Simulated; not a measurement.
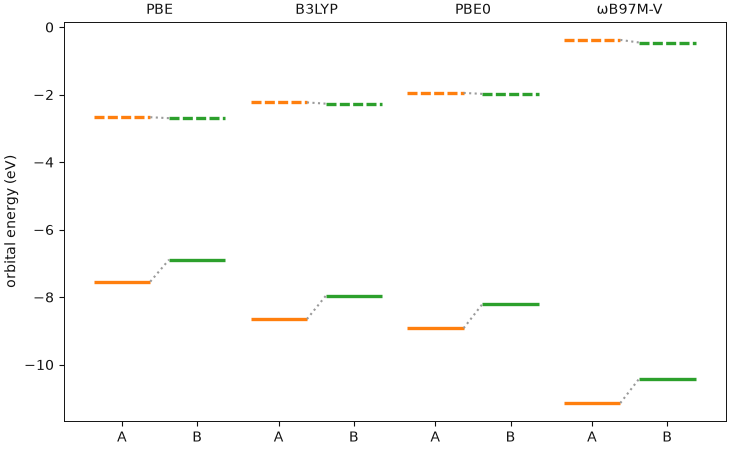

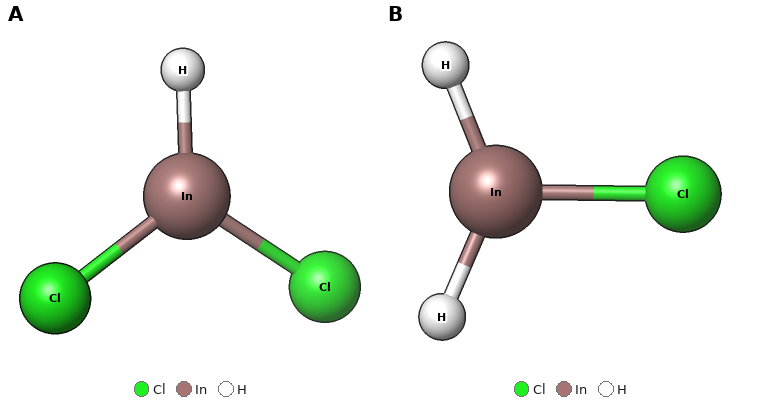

One change: A, InHCl₂ (SMILES [Cl][InH][Cl]), becomes B, InH₂Cl (SMILES [Cl][InH2]). Cl on In is replaced by H. HOMO (solid) and LUMO (dashed) computed in def2-TZVPP at PBE0-D4/def2-TZVP geometries, both minima by their frequencies, gas phase.

Q: What does the change do to HOMO and LUMO?

A: PBE: the HOMO rises by 0.65 eV, the LUMO falls by 0.03 eV, and the separation goes from 4.87 to 4.19 eV. B3LYP: the HOMO rises by 0.69 eV, the LUMO falls by 0.04 eV, and the separation goes from 6.42 to 5.69 eV. PBE0: the HOMO rises by 0.72 eV, the LUMO falls by 0.03 eV, and the separation goes from 6.97 to 6.23 eV. ωB97M-V: the HOMO rises by 0.72 eV, the LUMO falls by 0.08 eV, and the separation goes from 10.76 to 9.96 eV.

Q: Do the functionals agree on the effect?

A: They agree on the direction for both levels; the HOMO shift lies between 0.65 and 0.72 eV and the LUMO shift between −0.08 and −0.03 eV, while the separations themselves differ by up to 5.9 eV between functionals.

Caveats: core potentials past krypton; spin-orbit coupling is left out, and with In it can shift these values.
